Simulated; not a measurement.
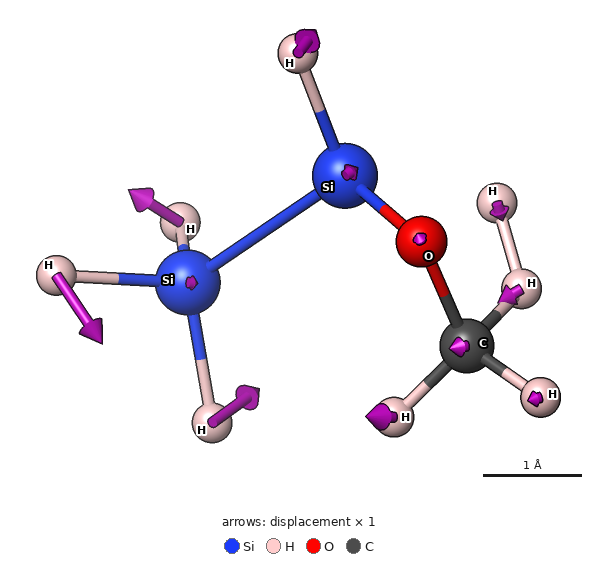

This is a constrained relaxation of CH8OSi2. The starting structure is drawn; purple arrows show the displacements, at their true length. The two geometries are superimposed by the best rigid fit.

The picture is a ball-and-stick view, seen at a tilt.

The reaction that was planned forms H2–H5, Si1–C4 and breaks Si1–H2, C4–H5 (atoms numbered from 1 in input order).

Computed with RKS PBE0-D4/def2-SVP.

Input file:
```yaml
crystal:
  periodic: [false, false, false]
  atoms:
    - {symbol: Si, position_ang: [0.489000, 0.363100, 0.895600]}
    - {symbol: H, position_ang: [0.905100, 1.567700, -0.472300]}
    - {symbol: O, position_ang: [1.634000, -0.542900, 0.301100]}
    - {symbol: C, position_ang: [1.263600, -0.473400, -0.984200]}
    - {symbol: H, position_ang: [1.104300, 0.896600, -1.175300]}
    - {symbol: H, position_ang: [0.854800, 0.437200, 2.316800]}
    - {symbol: Si, position_ang: [-1.745000, -0.041200, 0.553800]}
    - {symbol: H, position_ang: [0.327600, -0.965800, -1.241000]}
    - {symbol: H, position_ang: [2.052000, -0.886500, -1.625700]}
    - {symbol: H, position_ang: [-2.479600, 1.219700, 0.675300]}
    - {symbol: H, position_ang: [-2.325400, -0.979500, 1.521600]}
    - {symbol: H, position_ang: [-2.080500, -0.595100, -0.765800]}
basis:
  gaussian: {orbitals: def2-SVP}
hamiltonian: {xc: pbe0, dispersion: d4}
relax: {f_tol: 0.08, max_steps: 120, escape_saddle: false, constraints: [{distance: [1, 4]}, {distance: [0, 3]}, {distance: [0, 1]}, {distance: [3, 4]}]}
```

What happened in the run?

The optimiser took 16 steps. The largest moves after the best rigid fit, 0.91 Å, are those of H11 and H12. Largest moves by element: H 0.91 Å, C 0.23 Å, Si 0.19 Å, O 0.13 Å. Near-neighbour distances that change, for instance: Si1–H5 2.225 → 2.035 Å, Si1–O3 1.576 → 1.634 Å, Si1–Si7 2.296 → 2.342 Å, O3–C4 1.339 → 1.374 Å. Bond angles that change, for instance: O3–Si1–H6 102.3° → 108.6°, O3–Si1–Si7 123.3° → 117.9°, Si1–Si7–H12 115.0° → 110.7°. Among other motions, torsion angles change about Si1–Si7 by about 45°.

The PBE0-D4/def2-SVP run behind this (12 atoms in its input) took 30 s on 4 threads (processor not recorded). The program was a development build.
